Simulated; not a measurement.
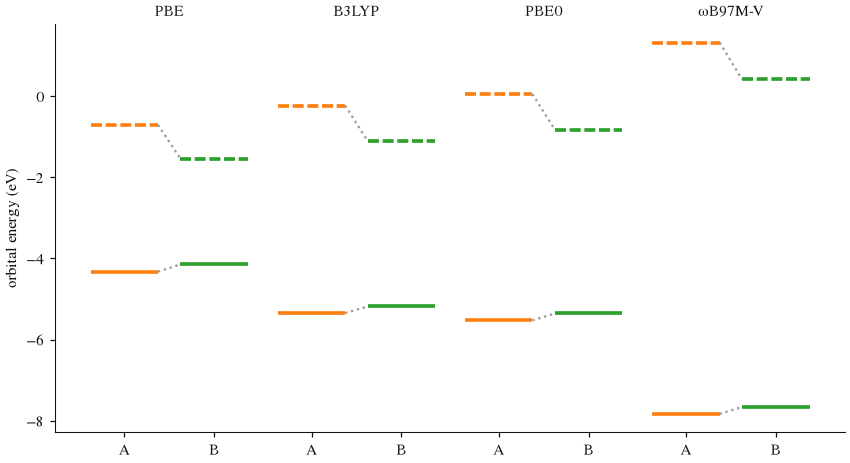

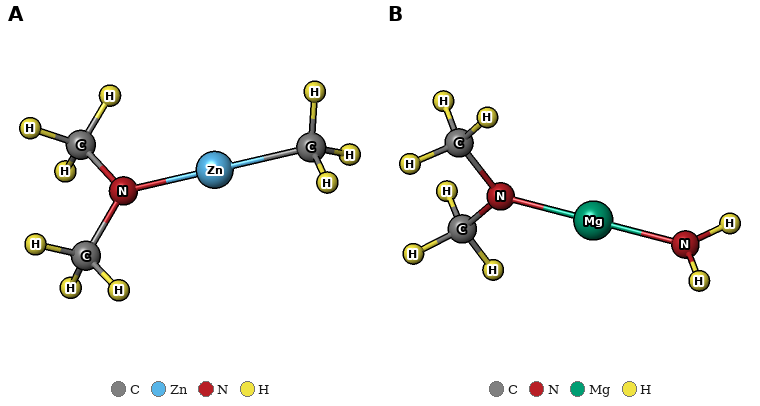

One change: A, C₃H₉NZn (SMILES [CH3][Zn][N](C)C), becomes B, C₂H₈MgN₂ (SMILES C[N](C)[Mg][NH2]). CH₃Zn (bound through Zn) on N is replaced by MgNH₂ (bound through Mg). HOMO (solid) and LUMO (dashed) computed in def2-TZVPP at PBE0-D4/def2-TZVP geometries, both minima by their frequencies, gas phase. Empty levels above zero depend strongly on the basis.

> What does the change do to HOMO and LUMO?

PBE: the HOMO rises by 0.18 eV, the LUMO falls by 0.84 eV, and the separation goes from 3.62 to 2.60 eV. B3LYP: the HOMO rises by 0.16 eV, the LUMO falls by 0.88 eV, and the separation goes from 5.11 to 4.07 eV. PBE0: the HOMO rises by 0.17 eV, the LUMO falls by 0.88 eV, and the separation goes from 5.58 to 4.53 eV. ωB97M-V: the HOMO rises by 0.17 eV, the LUMO falls by 0.91 eV, and the separation goes from 9.15 to 8.08 eV.

> Do the functionals agree on the effect?

They agree on the direction for both levels; the HOMO shift lies between 0.16 and 0.18 eV and the LUMO shift between −0.91 and −0.84 eV, while the separations themselves differ by up to 5.5 eV between functionals.

Note: one conformer of each flexible molecule.
